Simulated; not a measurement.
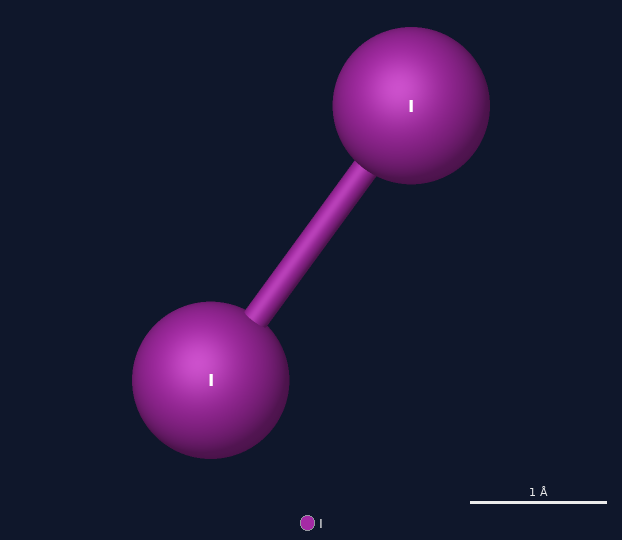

Starting geometry of the run.

The calculation was set up as follows.

```yaml
crystal:
  periodic: [false, false, false]
  atoms:
    - {symbol: I, position_ang: [1.096261, -0.368159, 0.561306]}
    - {symbol: I, position_ang: [-1.096261, 0.368159, -0.561306]}
basis:
  gaussian: {orbitals: def2-SVP}
total_charge: 1
magnetization: {spin_polarized: true, initial_magnetization: 1}
hamiltonian: {xc: {name: PBE}, dispersion: d3bj}
md: {timestep: 0.5 fs, n_steps: 30, ensemble: nvt_nose_hoover, temperature: 1000, initial_velocities: maxwell_boltzmann, seed: 790}
```

Command:

```sh
dft run in.yaml --threads 2 --pin off --events-out ev --progress --plain --max-ram 32768MiB --backend cpu
```

Result (its end):

```
mean field -16191.98621283 eV, -595.0445179991 hartree, gradient 2.2e-5 eV, S^2 0.750743; 2 other end points of the search recorded, 0 dependent functions left out
the calculation of the forces begins
reference -16191.98623481 eV, -595.0445188067 hartree; 25, 24 occupied and 27, 28 virtual orbitals, 632 factors
md step    30: t =    15.00 fs  T =    46.3 K  F+E_penalty+E_count = -16192.03483915 eV  E_kin = 0.001995 eV  conserved = -16192.03292488 eV  (61 SCF iters)
Total energy: -16192.03486113 eV, -595.0463057910 hartree
Atom 0 at     1.081454    -0.363186     0.553725 Å, force     1.273864    -0.427804     0.652242 eV/Å
Atom 1 at    -1.081454     0.363186    -0.553725 Å, force    -1.273864     0.427804    -0.652242 eV/Å
Dipole moment:     0.000000    -0.000000     0.000000 e Å
```

Self-consistency was reached.

Timing: the run behind this (2 atoms in its input) needed 17 s on 2 threads of AMD EPYC 7R13. The host was shared, and the program was a development build.
